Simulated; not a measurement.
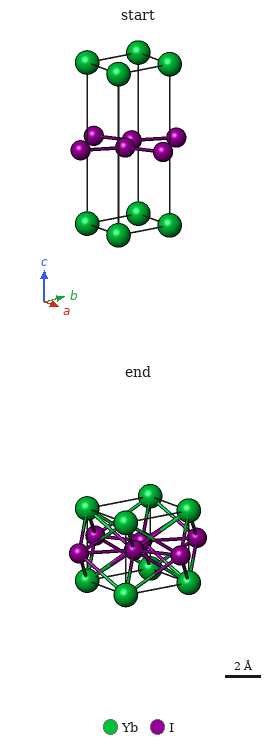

The structure of crystalline YbI2 (a generated structure, set up in P6/mmm) (coarse preliminary run) before (top) and after (bottom) a relaxation, at one scale.

The picture is a ball-and-stick view of the cell of the calculation, seen from a free direction.

Theory: DFT PBE, scalar-relativistic, plane waves, PAW.

Input
```yaml
crystal:
  lattice:
    - [4.78219752, 0.0, 0.0]
    - [-2.39109876, 4.14150454, 0.0]
    - [0.0, 0.0, 9.36057931]
  atoms:
    - { symbol: Yb, position: [0.0, 0.0, 0.0] }
    - { symbol: I, position: [0.33333333, 0.66666667, 0.5] }
    - { symbol: I, position: [0.66666667, 0.33333333, 0.5] }
basis:
  ecutwfc: 420
kpoints:
  mp_grid: { grid: [6, 6, 2] }
hamiltonian:
  xc: pbe
scf:
  occupations: { method: gaussian, width: 0.1 }
  lower_state_search: "off"
output:
  forces: true
  stress: true
  eigenvalues: true
relax:
  adjacent_minimum: "off"
  f_tol: 0.04
  max_steps: 70
  cell: { stress_tol: 0.4 }
```

Run as
```bash
dft run input.yaml --threads 1 --pin off --max-ram 2048MiB --backend cpu --events-out ev --progress --plain --runs-dir out
```

> Summarise the run.

After 17 accepted moves (19 points after the start) the energy has fallen by 4.119 eV per cell of the calculation. All forces vanish by symmetry, so only the cell relaxes. Pressure: 6.02 GPa at the start and −0.10 GPa at the end. At 2 points the geometry stayed and the basis and grid were re-selected for the new cell (energy shift of 73.3 meV per cell of the calculation at most each time). No atom moves by more than 0.005 Å relative to the cell. The drawn cell changes as follows: a = b 4.782 → 5.889 Å (+23.2 %), c 9.361 → 4.193 Å (−55.2 %); the volume changes by −32.1 %. Among the contacts that change: Yb1–I2 5.434 → 3.995 Å, I2–I3 2.761 → 3.400 Å. The space group stays P6/mmm (No. 191).

Limits of the set-up: 4f states are treated without a Hubbard U.

Timing: the PBE cell relaxation behind this (3 atoms in its input) needed 2.5 min of wall time on one thread of Arm Neoverse V1, with a peak memory of 0.44 GiB. The host was shared, and the program was a development build.
